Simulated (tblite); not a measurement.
C4H9O2Si: geometry relaxation

- system: C4H9O2Si, multiplicity 2, SMILES [CH2]CCC(=O)O[SiH3]
- method: GFN2-xTB geometry optimisation, gas phase (tblite 0.8.0)

It belongs to a series of runs on one base structure; here: H removed from sp3 C.

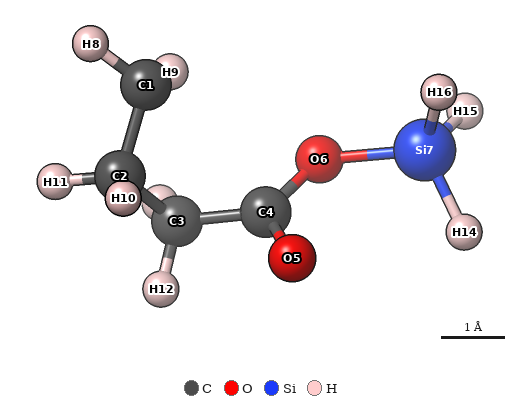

*The input geometry (ball-and-stick view, seen on its broad side; atoms are numbered from 1 in the order of the input).*

Bond lengths as drawn: C–C 1.47 to 1.53 Å, C–H 1.10 to 1.13 Å, C–O 1.29 to 1.36 Å, H–Si 1.48 Å and O–Si 1.75 Å.

### Input
```
{"job": {"kind": "relax", "xc": "GFN2-xTB", "basis": "xTB"}, "charge": 0, "multiplicity": 2}
C     -1.722100     0.931100     1.035600
C     -1.929900    -0.537300     0.673600
C     -0.911100    -0.846600    -0.386900
C      0.477600    -0.607500     0.037000
O      0.995500    -1.522600     0.786900
O      1.218700     0.490000    -0.293100
Si     2.869500     0.742100     0.229800
H     -2.701400     1.385600     1.373400
H     -1.358900     1.464800     0.127800
H     -1.836500    -1.161900     1.600200
H     -2.946500    -0.660300     0.250800
H     -1.014000    -1.949300    -0.594800
H     -1.215300    -0.321200    -1.299200
H      3.681100    -0.486300     0.096200
H      3.431100     1.746100    -0.697400
H      2.954600     1.342200     1.583600
```

The first line tells a small driver script what to run in tblite; the rest is the geometry in Å.

Run as:
```bash
OMP_NUM_THREADS=1 python <driver script> task.json out
```

### What the program printed
```
step      E/eV     max force
  0    -624.59632    5.532
  1    -624.99642    5.111
  2    -625.19833    1.150
  3    -625.27706    0.947
  4    -625.42339    0.593
  5    -625.48919    0.713
  6    -625.56695    0.630
  7    -625.61937    0.520
  8    -625.67105    0.458
  9    -625.70621    0.443
 10    -625.73159    0.358
 11    -625.74672    0.281
 12    -625.75583    0.235
 13    -625.76310    0.268
 14    -625.76904    0.222
 15    -625.77308    0.126
 16    -625.77569    0.111
 17    -625.77767    0.121
 18    -625.77946    0.119
 19    -625.78108    0.086
 20    -625.78263    0.093
 21    -625.78429    0.114
 22    -625.78591    0.116
 23    -625.78723    0.088
 24    -625.78825    0.072
 25    -625.78918    0.075
 26    -625.79005    0.076
 27    -625.79088    0.077
 28    -625.79166    0.080
 29    -625.79244    0.075
 30    -625.79322    0.066
 31    -625.79397    0.062
 32    -625.79470    0.066
 33    -625.79550    0.073
 34    -625.79641    0.101
 35    -625.79734    0.108
 36    -625.79813    0.082
 37    -625.79871    0.066
 38    -625.79910    0.052
 39    -625.79937    0.037
 40    -625.79960    0.038
 41    -625.79982    0.042
 42    -625.80002    0.043
 43    -625.80016    0.033
 44    -625.80025    0.044
 45    -625.80034    0.027
 46    -625.80049    0.037
 47    -625.80070    0.048
 48    -625.80089    0.045
 49    -625.80109    0.036
 50    -625.80129    0.037
 51    -625.80150    0.038
 52    -625.80167    0.033
 53    -625.80176    0.018
 54    -625.80182    0.019
 55    -625.80190    0.019
 56    -625.80198    0.023
 57    -625.80205    0.020
 58    -625.80209    0.014
 59    -625.80212    0.014
 60    -625.80218    0.022
 61    -625.80225    0.027
 62    -625.80231    0.019
 63    -625.80235    0.016
 64    -625.80238    0.014
 65    -625.80241    0.015
 66    -625.80244    0.017
 67    -625.80248    0.017
 68    -625.80253    0.017
 69    -625.80257    0.017
 70    -625.80260    0.016
 71    -625.80263    0.014
 72    -625.80266    0.012
 73    -625.80269    0.014
 74    -625.80271    0.015
 75    -625.80273    0.014
 76    -625.80274    0.008
```

### Trajectory as extended XYZ (Å, eV, eV/Å), 14 of the 77 frames kept, from step=0 to step=76
```
16
Properties=species:S:1:pos:R:3:forces:R:3 step=0 energy=-624.59632
C    -1.7221    0.9311    1.0356   -2.5080  -0.0110  -1.6250
C    -1.9299   -0.5373    0.6736    0.1460   1.3540   1.5640
C    -0.9111   -0.8466   -0.3869   -0.6710  -1.4230  -1.5690
C     0.4776   -0.6075    0.0370    3.7520  -2.5420   3.1730
O     0.9955   -1.5226    0.7869   -1.4480   3.6500  -2.6930
O     1.2187    0.4900   -0.2931   -0.2100  -1.3080   0.6350
Si    2.8695    0.7421    0.2298   -0.4320  -0.1790  -0.1650
H    -2.7014    1.3856    1.3734    1.4620  -0.2510   0.2470
H    -1.3589    1.4648    0.1278    0.1640  -0.0450   1.2020
H    -1.8365   -1.1619    1.6002   -0.0280   0.3010  -0.8480
H    -2.9465   -0.6603    0.2508    0.3100  -0.1110   0.3140
H    -1.0140   -1.9493   -0.5948    0.4040   0.7780  -0.0030
H    -1.2153   -0.3212   -1.2992    0.3500   0.1120   0.0450
H     3.6811   -0.4863    0.0962   -0.4350   0.2350   0.0670
H     3.4311    1.7461   -0.6974   -0.5050  -0.2210  -0.0170
H     2.9546    1.3422    1.5836   -0.3510  -0.3390  -0.3280
16
Properties=species:S:1:pos:R:3:forces:R:3 step=6 energy=-625.56695
C    -1.9319    0.9614    0.8609    0.2930   0.3300   0.2160
C    -1.9077   -0.4928    0.6410   -0.2580   0.2480   0.0910
C    -0.8644   -0.8646   -0.4213    0.0220  -0.1190   0.0480
C     0.5606   -0.6800    0.1052   -0.0670   0.2370  -0.0450
O     1.0818   -1.4865    0.8247   -0.1290  -0.3710   0.2110
O     1.2298    0.4156   -0.2496   -0.4410   0.1580  -0.3430
Si    2.8005    0.7191    0.2048    0.0980   0.0130  -0.0010
H    -2.6487    1.4458    1.5091    0.2360  -0.2380  -0.1610
H    -1.2850    1.5573    0.2409   -0.1260   0.1490   0.2230
H    -1.8024   -1.1123    1.5400    0.3280   0.2430   0.1600
H    -2.9201   -0.7296    0.3039   -0.1790  -0.4450  -0.4080
H    -0.9585   -1.9324   -0.6321    0.0300   0.0000  -0.0870
H    -1.1195   -0.2955   -1.3207    0.5200  -0.0040   0.0850
H     3.6000   -0.4729    0.1077    0.1290  -0.3810  -0.0470
H     3.2978    1.7075   -0.7286   -0.2490   0.1310  -0.3010
H     2.8599    1.2689    1.5377   -0.2060   0.0500   0.3590
16
Properties=species:S:1:pos:R:3:forces:R:3 step=12 energy=-625.75583
C    -1.9501    0.9922    0.8313    0.0150   0.0940   0.0200
C    -1.9211   -0.4626    0.6041    0.1780  -0.0160  -0.0200
C    -0.8436   -0.8696   -0.4108    0.1620  -0.0090  -0.1700
C     0.5551   -0.6955    0.1388    0.1160   0.0070   0.0190
O     1.0852   -1.4941    0.8652   -0.0720  -0.0700   0.1730
O     1.1964    0.3932   -0.2684   -0.0560   0.0320  -0.0380
Si    2.7736    0.7008    0.1965    0.0340  -0.0080   0.0310
H    -2.6027    1.4340    1.5588   -0.0690  -0.1300   0.0240
H    -1.2657    1.6472    0.3290    0.0290  -0.0710  -0.0510
H    -1.7249   -0.9992    1.5418   -0.0360   0.0000   0.1020
H    -2.8983   -0.8356    0.2539    0.0730   0.1140   0.0110
H    -0.9386   -1.9294   -0.6614   -0.1020   0.0320   0.0480
H    -0.9427   -0.2767   -1.3168   -0.0380   0.0800  -0.0870
H     3.5648   -0.5231    0.1007   -0.0420   0.0910  -0.0270
H     3.1515    1.7008   -0.8025   -0.1400  -0.0940   0.0620
H     2.7535    1.2266    1.5633   -0.0510  -0.0530  -0.0980
16
Properties=species:S:1:pos:R:3:forces:R:3 step=18 energy=-625.77946
C    -1.9371    0.9988    0.8322    0.0330  -0.0020   0.0140
C    -1.8881   -0.4521    0.6013    0.0130  -0.0580  -0.0390
C    -0.8234   -0.8665   -0.4275   -0.0510  -0.0330  -0.0060
C     0.5633   -0.7072    0.1439   -0.0640  -0.0010   0.0600
O     1.0646   -1.4884    0.9102   -0.0060   0.0800   0.0020
O     1.1930    0.3822   -0.2717    0.0570  -0.1040   0.0070
Si    2.7620    0.6942    0.1986    0.0340   0.0030   0.0200
H    -2.6108    1.3946    1.5662    0.0120   0.0410  -0.0150
H    -1.2557    1.6533    0.3290   -0.0130   0.0570   0.0110
H    -1.7108   -0.9789    1.5518    0.0460  -0.0380  -0.0610
H    -2.8642   -0.8181    0.2456   -0.0070   0.0420   0.0260
H    -0.9588   -1.9230   -0.6655    0.0010   0.0040  -0.0490
H    -0.9193   -0.2623   -1.3313   -0.0090  -0.0350   0.0520
H     3.5605   -0.5215    0.0892   -0.0140   0.0610  -0.0080
H     3.0942    1.6906   -0.8113   -0.0300   0.0080   0.0140
H     2.7229    1.2133    1.5628   -0.0030  -0.0240  -0.0280
16
Properties=species:S:1:pos:R:3:forces:R:3 step=23 energy=-625.78723
C    -1.9128    1.0003    0.8418    0.0110  -0.0390   0.0250
C    -1.8757   -0.4516    0.5979   -0.0220   0.0040   0.0120
C    -0.8240   -0.8753   -0.4329    0.0210   0.0180  -0.0180
C     0.5559   -0.7148    0.1574    0.0420  -0.0360  -0.0530
O     1.0456   -1.4719    0.9537   -0.0740  -0.0030   0.0480
O     1.2036    0.3519   -0.2838   -0.0170   0.0160  -0.0350
Si    2.7600    0.6943    0.2007   -0.0510  -0.0060  -0.0330
H    -2.6093    1.3884    1.5586    0.0210   0.0470   0.0000
H    -1.2562    1.6744    0.3296    0.0020  -0.0280   0.0080
H    -1.6846   -0.9941    1.5353   -0.0340  -0.0020   0.0170
H    -2.8614   -0.7934    0.2502   -0.0370  -0.0220   0.0240
H    -0.9683   -1.9259   -0.6895    0.0210  -0.0110   0.0270
H    -0.9177   -0.2644   -1.3286    0.0430   0.0320  -0.0490
H     3.5679   -0.5084    0.0796    0.0620  -0.0160   0.0040
H     3.0593    1.6959   -0.8115    0.0100   0.0460   0.0040
H     2.7103    1.2037    1.5650    0.0020  -0.0010   0.0190
16
Properties=species:S:1:pos:R:3:forces:R:3 step=29 energy=-625.79244
C    -1.8905    0.9942    0.8604   -0.0200   0.0230  -0.0280
C    -1.8739   -0.4553    0.5976   -0.0300   0.0340   0.0120
C    -0.8276   -0.8761   -0.4438    0.0090   0.0090   0.0360
C     0.5474   -0.7233    0.1567    0.0070   0.0630   0.0400
O     1.0073   -1.4550    0.9927   -0.0060  -0.0310   0.0220
O     1.2117    0.3243   -0.3058    0.0370   0.0080  -0.0460
Si    2.7553    0.6933    0.1940    0.0300   0.0160  -0.0100
H    -2.6012    1.4009    1.5542    0.0350  -0.0280   0.0070
H    -1.2517    1.6697    0.3273    0.0260  -0.0490   0.0070
H    -1.6834   -1.0101    1.5284    0.0030   0.0030  -0.0010
H    -2.8691   -0.7834    0.2626   -0.0100  -0.0150  -0.0300
H    -0.9684   -1.9275   -0.6967   -0.0300  -0.0100  -0.0230
H    -0.9047   -0.2606   -1.3398   -0.0270  -0.0150   0.0110
H     3.5940   -0.4929    0.0750    0.0080   0.0270  -0.0040
H     3.0434    1.7171   -0.8035   -0.0100  -0.0140   0.0330
H     2.7040    1.1936    1.5642   -0.0210  -0.0200  -0.0260
16
Properties=species:S:1:pos:R:3:forces:R:3 step=35 energy=-625.79734
C    -1.8907    0.9922    0.8530    0.0060   0.0020  -0.0080
C    -1.8851   -0.4560    0.5946    0.0200  -0.0340  -0.0220
C    -0.8314   -0.8719   -0.4412   -0.0350  -0.0270  -0.0430
C     0.5416   -0.7202    0.1677   -0.0320  -0.0650  -0.0010
O     0.9698   -1.4305    1.0393    0.0370   0.0980  -0.0280
O     1.2352    0.2875   -0.3412   -0.0200  -0.0490   0.0320
Si    2.7599    0.6926    0.1825    0.0190  -0.0080   0.0220
H    -2.5731    1.4062    1.5685    0.0090   0.0060   0.0050
H    -1.2200    1.6444    0.3317    0.0070   0.0270   0.0170
H    -1.6872   -1.0134    1.5225   -0.0360   0.0090   0.0170
H    -2.8801   -0.7864    0.2582    0.0240   0.0050  -0.0120
H    -0.9776   -1.9204   -0.7054    0.0210  -0.0240   0.0260
H    -0.9022   -0.2616   -1.3406   -0.0300   0.0460   0.0110
H     3.6321   -0.4684    0.0668    0.0160   0.0070  -0.0180
H     3.0229    1.7432   -0.7894    0.0120   0.0080  -0.0160
H     2.6783    1.1717    1.5565   -0.0160  -0.0010   0.0180
16
Properties=species:S:1:pos:R:3:forces:R:3 step=41 energy=-625.79982
C    -1.8832    0.9906    0.8484    0.0100  -0.0160   0.0080
C    -1.8875   -0.4586    0.5905    0.0040  -0.0180  -0.0050
C    -0.8357   -0.8770   -0.4456    0.0100   0.0020   0.0130
C     0.5350   -0.7239    0.1715    0.0050   0.0060  -0.0240
O     0.9478   -1.3982    1.0772    0.0010  -0.0080   0.0140
O     1.2494    0.2540   -0.3655   -0.0090   0.0200  -0.0200
Si    2.7599    0.6901    0.1783   -0.0160  -0.0090   0.0050
H    -2.5505    1.4075    1.5763   -0.0060   0.0030   0.0050
H    -1.1978    1.6382    0.3407    0.0070   0.0150   0.0040
H    -1.6980   -1.0152    1.5207   -0.0160   0.0050   0.0020
H    -2.8821   -0.7839    0.2509   -0.0070   0.0130  -0.0120
H    -0.9803   -1.9264   -0.7115    0.0170   0.0350   0.0060
H    -0.9084   -0.2538   -1.3374    0.0030  -0.0400   0.0120
H     3.6633   -0.4466    0.0537    0.0010   0.0050  -0.0070
H     3.0063    1.7576   -0.7810    0.0060  -0.0050  -0.0050
H     2.6542    1.1545    1.5562   -0.0090  -0.0080   0.0040
16
Properties=species:S:1:pos:R:3:forces:R:3 step=47 energy=-625.80070
C    -1.8783    0.9885    0.8527    0.0010   0.0200   0.0100
C    -1.8889   -0.4603    0.5902   -0.0100   0.0320   0.0040
C    -0.8349   -0.8782   -0.4421    0.0140  -0.0070   0.0060
C     0.5361   -0.7205    0.1702    0.0110   0.0250  -0.0130
O     0.9532   -1.3892    1.0781    0.0010  -0.0100   0.0150
O     1.2475    0.2553   -0.3740    0.0190   0.0210  -0.0050
Si    2.7564    0.6890    0.1784   -0.0020   0.0040  -0.0120
H    -2.5482    1.4066    1.5779   -0.0020  -0.0070   0.0040
H    -1.1943    1.6397    0.3464    0.0020  -0.0140   0.0030
H    -1.7114   -1.0162    1.5230   -0.0010  -0.0150  -0.0180
H    -2.8832   -0.7768    0.2418   -0.0080   0.0030  -0.0060
H    -0.9725   -1.9268   -0.7068   -0.0110  -0.0460   0.0100
H    -0.9115   -0.2632   -1.3381    0.0080   0.0080   0.0010
H     3.6661   -0.4419    0.0486   -0.0070  -0.0100   0.0020
H     3.0110    1.7551   -0.7804   -0.0040   0.0050   0.0020
H     2.6452    1.1477    1.5578   -0.0100  -0.0080  -0.0050
16
Properties=species:S:1:pos:R:3:forces:R:3 step=53 energy=-625.80176
C    -1.8691    0.9883    0.8640    0.0040  -0.0060  -0.0100
C    -1.8926   -0.4575    0.5864    0.0050  -0.0080  -0.0030
C    -0.8324   -0.8834   -0.4380   -0.0030   0.0060  -0.0010
C     0.5394   -0.7121    0.1697   -0.0090   0.0000   0.0110
O     0.9580   -1.3655    1.0886    0.0040   0.0040   0.0010
O     1.2510    0.2540   -0.3915   -0.0120  -0.0080  -0.0050
Si    2.7552    0.6894    0.1730   -0.0050  -0.0030  -0.0040
H    -2.5432    1.4054    1.5862    0.0140  -0.0020  -0.0050
H    -1.1820    1.6359    0.3580    0.0030   0.0120   0.0100
H    -1.7315   -1.0250    1.5147   -0.0040  -0.0100  -0.0010
H    -2.8877   -0.7583    0.2244    0.0110  -0.0040  -0.0060
H    -0.9658   -1.9374   -0.6897   -0.0070   0.0100   0.0130
H    -0.9086   -0.2780   -1.3406   -0.0030  -0.0030  -0.0100
H     3.6702   -0.4373    0.0407   -0.0090  -0.0070   0.0020
H     3.0109    1.7619   -0.7785   -0.0010   0.0080   0.0120
H     2.6207    1.1286    1.5562    0.0120   0.0110  -0.0030
16
Properties=species:S:1:pos:R:3:forces:R:3 step=58 energy=-625.80209
C    -1.8657    0.9876    0.8650    0.0010   0.0010   0.0060
C    -1.8928   -0.4574    0.5849   -0.0030   0.0010  -0.0020
C    -0.8318   -0.8844   -0.4367   -0.0020  -0.0080  -0.0030
C     0.5393   -0.7089    0.1700    0.0040  -0.0080  -0.0060
O     0.9616   -1.3588    1.0898   -0.0060   0.0080   0.0020
O     1.2487    0.2556   -0.3964    0.0020   0.0040   0.0050
Si    2.7530    0.6887    0.1706    0.0020   0.0030   0.0040
H    -2.5392    1.4040    1.5876   -0.0010   0.0030   0.0090
H    -1.1774    1.6380    0.3641    0.0080  -0.0080   0.0000
H    -1.7386   -1.0307    1.5109    0.0020   0.0120   0.0030
H    -2.8865   -0.7546    0.2168   -0.0050   0.0020  -0.0050
H    -0.9661   -1.9398   -0.6794    0.0050  -0.0060  -0.0120
H    -0.9088   -0.2841   -1.3429   -0.0010  -0.0100  -0.0020
H     3.6655   -0.4402    0.0397   -0.0110  -0.0020  -0.0030
H     3.0122    1.7660   -0.7744   -0.0030   0.0010   0.0030
H     2.6191    1.1280    1.5539    0.0080   0.0080  -0.0010
16
Properties=species:S:1:pos:R:3:forces:R:3 step=64 energy=-625.80238
C    -1.8612    0.9868    0.8681    0.0020   0.0020  -0.0080
C    -1.8937   -0.4573    0.5818   -0.0020   0.0050   0.0010
C    -0.8317   -0.8887   -0.4375    0.0040   0.0030   0.0010
C     0.5386   -0.7071    0.1693   -0.0040   0.0110   0.0010
O     0.9606   -1.3494    1.0944   -0.0030  -0.0090   0.0060
O     1.2469    0.2569   -0.3995    0.0000   0.0080   0.0040
Si    2.7509    0.6896    0.1701   -0.0050   0.0020   0.0010
H    -2.5337    1.4033    1.5923    0.0110  -0.0070  -0.0060
H    -1.1684    1.6353    0.3710    0.0030  -0.0050   0.0040
H    -1.7445   -1.0308    1.5084   -0.0030  -0.0070  -0.0030
H    -2.8870   -0.7493    0.2084   -0.0050   0.0020   0.0070
H    -0.9644   -1.9453   -0.6762    0.0030  -0.0060   0.0000
H    -0.9096   -0.2942   -1.3472    0.0010   0.0030  -0.0030
H     3.6566   -0.4442    0.0366    0.0000   0.0010  -0.0030
H     3.0109    1.7716   -0.7690   -0.0010  -0.0040  -0.0080
H     2.6221    1.1318    1.5526    0.0000  -0.0010   0.0060
16
Properties=species:S:1:pos:R:3:forces:R:3 step=70 energy=-625.80260
C    -1.8585    0.9858    0.8647    0.0050  -0.0090   0.0070
C    -1.8958   -0.4578    0.5784    0.0030  -0.0090  -0.0050
C    -0.8319   -0.8913   -0.4385   -0.0010  -0.0020  -0.0020
C     0.5365   -0.7028    0.1710   -0.0020  -0.0030   0.0120
O     0.9588   -1.3449    1.0965   -0.0010   0.0090  -0.0100
O     1.2422    0.2646   -0.3954   -0.0110  -0.0040   0.0110
Si    2.7487    0.6926    0.1712   -0.0020  -0.0020  -0.0020
H    -2.5245    1.4005    1.5950   -0.0050   0.0110   0.0040
H    -1.1564    1.6312    0.3772    0.0090   0.0000  -0.0060
H    -1.7507   -1.0328    1.5050    0.0030   0.0000  -0.0050
H    -2.8907   -0.7456    0.2055    0.0060  -0.0020  -0.0070
H    -0.9595   -1.9499   -0.6726   -0.0040   0.0080   0.0020
H    -0.9095   -0.3009   -1.3512   -0.0020   0.0000   0.0040
H     3.6472   -0.4466    0.0331    0.0030   0.0060   0.0020
H     3.0105    1.7719   -0.7708   -0.0010  -0.0030  -0.0020
H     2.6258    1.1349    1.5545    0.0010  -0.0020  -0.0030
16
Properties=species:S:1:pos:R:3:forces:R:3 step=76 energy=-625.80274
C    -1.8514    0.9835    0.8671   -0.0010   0.0020  -0.0010
C    -1.8967   -0.4590    0.5760   -0.0020   0.0000   0.0040
C    -0.8324   -0.8931   -0.4395   -0.0050  -0.0010   0.0000
C     0.5331   -0.7004    0.1742    0.0000  -0.0060  -0.0060
O     0.9537   -1.3389    1.1026    0.0050  -0.0040   0.0050
O     1.2383    0.2668   -0.3926    0.0000   0.0030  -0.0020
Si    2.7459    0.6940    0.1706    0.0060   0.0030   0.0020
H    -2.5176    1.4020    1.5956    0.0020   0.0030  -0.0020
H    -1.1462    1.6258    0.3794    0.0010  -0.0010   0.0010
H    -1.7538   -1.0371    1.5007   -0.0040  -0.0040   0.0040
H    -2.8918   -0.7419    0.2007    0.0000   0.0010  -0.0040
H    -0.9588   -1.9521   -0.6714   -0.0010   0.0010  -0.0020
H    -0.9101   -0.3044   -1.3530    0.0030   0.0010   0.0010
H     3.6461   -0.4435    0.0302   -0.0010   0.0000   0.0010
H     3.0074    1.7728   -0.7719   -0.0040   0.0000  -0.0010
H     2.6267    1.1344    1.5548    0.0000   0.0010  -0.0010
```

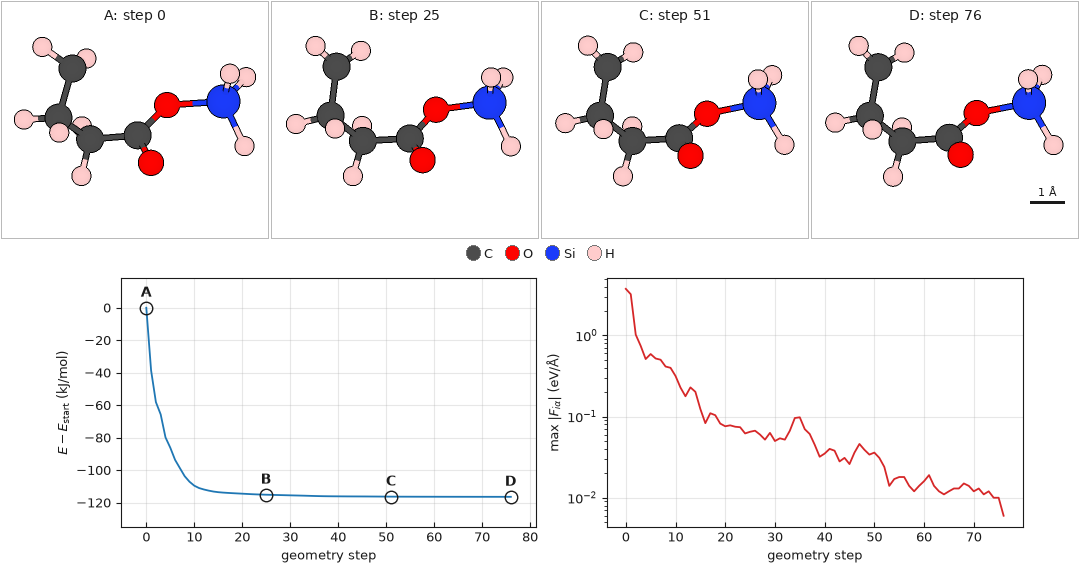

*Frames of the relaxation (ball-and-stick view, seen at a tilt) above the curves, on which the letters mark them (steps are counted from 0).*

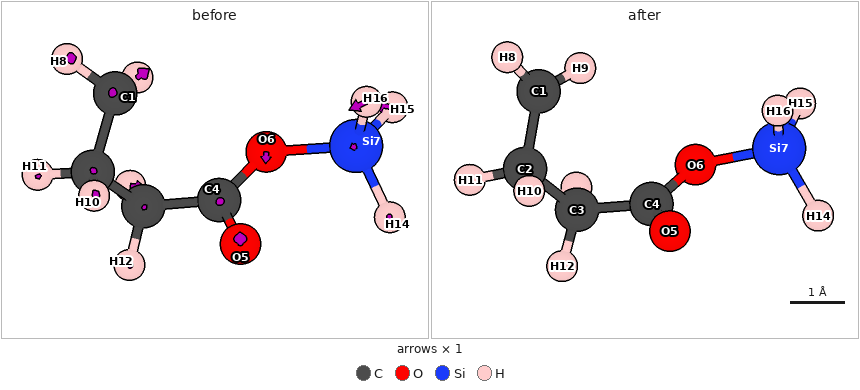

*Before (left) and after (right) the relaxation, at one scale (ball-and-stick view, seen at a tilt). The pink arrows give the displacements, at true length.*

Over 76 geometry steps the energy falls by 116.4 kJ/mol. The largest force component goes from 3.8 to 0.006 eV/Å. The largest move after the best rigid fit is that of H15, 0.43 Å. Largest moves by element: H 0.43 Å, O 0.36 Å, C 0.22 Å, Si 0.15 Å. Among the contacts that change: C4–O5 1.292 → 1.203 Å, O6–Si7 1.750 → 1.665 Å, C1–H8 1.131 → 1.072 Å, C1–C2 1.527 → 1.472 Å. Among the angles that change: C2–C1–H9 108.2° → 121.2°, C3–C4–O6 125.0° → 113.6°, C2–C1–H8 109.8° → 119.8°. (Atoms are counted from 1 in the order of the input.)

### Summary

```json
{"quantity": "outcome", "value": "converged"}
{"quantity": "total energy", "value": "−625.8027 eV"}
{"quantity": "hardware", "value": "1 CPU thread, shared host"}
{"quantity": "peak memory", "value": "0.18 GiB"}
```

The GFN2-xTB geometry optimisation behind this (16 atoms in its input) took 0.35 s (wall time) on one thread of Arm Neoverse V2. The machine was shared, so the time is rough.
